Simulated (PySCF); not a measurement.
# singlet CaI+ at 6 levels

Aim: a comparison of 6 runs (HF/STO-3G, HF/3-21G, B2PLYP/def2-TZVPP, CAM-B3LYP/def2-TZVPP, wB97X/def2-TZVPP, SCS-MP2/def2-TZVPP) of singlet CaI+. The job is set up through a Python script.

The results are computed with PySCF 2.14.0.

5 further runs of the same task are left out: 5 set aside as unsound or not needed. Runs told in other sessions of the task aren't counted.

### Step 1. The molecule

CaI+: 2 atoms, total charge +1, spin state singlet. As SMILES of the parent species, `[Ca][I]`. The shape comes from GFN2-xTB, which is rough for such elements, and wasn't checked as a minimum. That shape belongs to the parent species and isn't relaxed for this state.

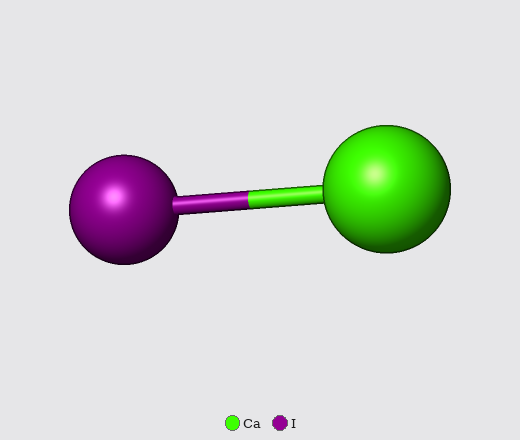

The structure, seen from a chosen angle (calcium green, iodine purple).

### Step 2. A single-point energy at HF/STO-3G (run 1)

input.py

```python
from pyscf import gto

mol = gto.M(
    atom='Ca 0.000000 0.000000 0.000000; I 0.000000 0.000000 2.927200',
    basis='sto-3g',
    spin=0,
    verbose=3,
    charge=1,
    max_memory=1860,
)

mf = mol.RHF()
mf.conv_tol = 1e-10
mf.kernel()
if not mf.converged:
    mf = mf.newton().run(mf.mo_coeff, mf.mo_occ)

e_final = mf.e_tot
print('E(%s) = %.9f' % ('HF', e_final))
```

The run is started by

```bash
$ OMP_NUM_THREADS=1 python input.py
```

Standard output:

```text
converged SCF energy = -7520.5645698513
E(HF) = -7520.564569851
```

Wall time 0.74 s (1 thread of Arm Neoverse V2, shared host); peak memory 0.12 GiB.

### Step 3. The energy at HF/3-21G (run 2)

run.py

```python
from pyscf import gto, scf

molecule = gto.M(
    atom=[
    ('Ca', (0.000000, 0.000000, 0.000000)),
    ('I', (0.000000, 0.000000, 2.927200)),
],
    charge=1,
    spin=0,
    verbose=3,
    max_memory=1860,
    basis='3-21g',
)

mf = scf.RHF(molecule)
mf.conv_tol = 1e-10
mf.kernel()
if not mf.converged:
    mf = mf.newton().run(mf.mo_coeff, mf.mo_occ)

e_tot = mf.e_tot
print('Final energy', e_tot)
```

The run is started by

```bash
$ OMP_NUM_THREADS=1 python run.py
```

Standard output:

```text
converged SCF energy = -7560.55526650015
Final energy -7560.555266500153
```

Run time: 0.66 s. Hardware: 1 thread of Arm Neoverse V2, shared host; peak memory 0.12 GiB.

### Step 4. The energy at B2PLYP/def2-TZVPP (core potential) (run 3)

run.py

```python
from pyscf import gto, dft, mp

mol = gto.Mole()
mol.atom = '''
Ca     0.000000     0.000000     0.000000
I      0.000000     0.000000     2.927200
'''
mol.charge = 1
mol.spin = 0
mol.verbose = 3
mol.basis = 'def2-tzvpp'
mol.max_memory = 1860
mol.ecp = {'I': 'def2-svp'}
mol.build()

mf = dft.RKS(mol, xc='0.53*HF + 0.47*B88, 0.73*LYP')
mf.conv_tol = 1e-10
mf.grids.level = 5
mf.kernel()
if not mf.converged:
    mf = mf.newton().run(mf.mo_coeff, mf.mo_occ)

pt = mp.MP2(mf, frozen=9).run()
energy = mf.e_tot + 0.27 * pt.e_corr
print('PT2 part  %.8f' % (0.27 * pt.e_corr))
print('Final energy', energy)
```

The run is started by

```bash
$ OMP_NUM_THREADS=1 python run.py
```

Standard output:

```text
converged SCF energy = -974.596239024985
E(RMP2) = -975.381593061462  E_corr = -0.785354036476588
E(SCS-RMP2) = -975.302538573809  E_corr = -0.706299548823276
PT2 part  -0.21204559
Final energy -974.8082846148341
```

Wall time 8.4 s (1 thread of Arm Neoverse V2, shared host); peak memory 0.4 GiB.

Runs 4 to 5 aren't shown in full; the table further down has their settings and results.

### Step 5. The energy at SCS-MP2/def2-TZVPP (core potential) (run 6)

run.py

```python
from pyscf import gto, mp

system = gto.Mole()
system.atom = '''
Ca       0.000000       0.000000       0.000000
I        0.000000       0.000000       2.927200
'''
system.verbose = 3
system.ecp = {'I': 'def2-svp'}
system.charge = 1
system.max_memory = 1860
system.basis = 'def2-tzvpp'
system.build()

mf = system.RHF()
mf.conv_tol = 1e-10
mf.kernel()
if not mf.converged:
    mf = mf.newton().run(mf.mo_coeff, mf.mo_occ)

pt = mp.MP2(mf, frozen=9).run()
energy = mf.e_tot + 1.2 * pt.e_corr_os + pt.e_corr_ss / 3
print('E = %.10f Eh' % energy)
```

The run is started by

```bash
$ OMP_NUM_THREADS=1 python run.py
```

Standard output:

```text
converged SCF energy = -973.287045353417
E(RMP2) = -973.958759955107  E_corr = -0.67171460169056
E(SCS-RMP2) = -973.890240137365  E_corr = -0.603194783948399
E = -973.8902401374 Eh
```

Run time: 1.9 s. Hardware: 1 thread of Arm Neoverse V2, shared host; peak memory 0.2 GiB.

### Step 6. All runs side by side

| run | level | core potential | frozen core orbitals | energy (Eh) | HOMO energy (eV) | LUMO energy (eV) | HOMO–LUMO gap (eV) | wall time |
| --- | --- | --- | --- | --- | --- | --- | --- | --- |
| 1 | HF/STO-3G | – | – | -7520.564570 | -11.22 | -4.52 | 6.69 | 0.74 s |
| 2 | HF/3-21G | – | – | -7560.555267 | -12.88 | -6.16 | 6.72 | 0.66 s |
| 3 | B2PLYP/def2-TZVPP (core potential) | def2-svp | 9 | -974.808285 | -11.72 | -6.97 | 4.75 | 8.4 s |
| 4 | CAM-B3LYP/def2-TZVPP (core potential) | def2-svp | – | -975.152111 | -12.16 | -6.98 | 5.19 | 15 s |
| 5 | wB97X/def2-TZVPP (core potential) | def2-svp | – | -975.175370 | -12.99 | -5.46 | 7.54 | 16 s |
| 6 | SCS-MP2/def2-TZVPP (core potential) | def2-svp | 9 | -973.890240 | -13.07 | -5.67 | 7.40 | 1.9 s |

### Step 7. Results

```
                                          quantity          value
                               run 6: total energy  -973.89024 Eh
        run 6: HOMO energy (Hartree–Fock orbitals)      -13.07 eV
        run 6: LUMO energy (Hartree–Fock orbitals)       -5.67 eV
      run 6: HOMO–LUMO gap (Hartree–Fock orbitals)        7.40 eV
run 6: correlation energy (9 core orbitals frozen)     -603.2 mEh
```

Over runs 1, 2, 3, 4, 5 the HOMO–LUMO gap runs from 4.75 eV (B2PLYP/def2-TZVPP) to 7.54 eV (wB97X/def2-TZVPP). A double hybrid's value is that of its SCF part. Totals of different functionals can't be ranked against each other. Some runs of one species differ in core potentials or relativity; totals across that change don't compare. In run 1 the basis is minimal, so the values are rough. In runs 1, 2 relativity is left out where basis or elements ask for it. All runs together took 42 s, the longest 16 s.
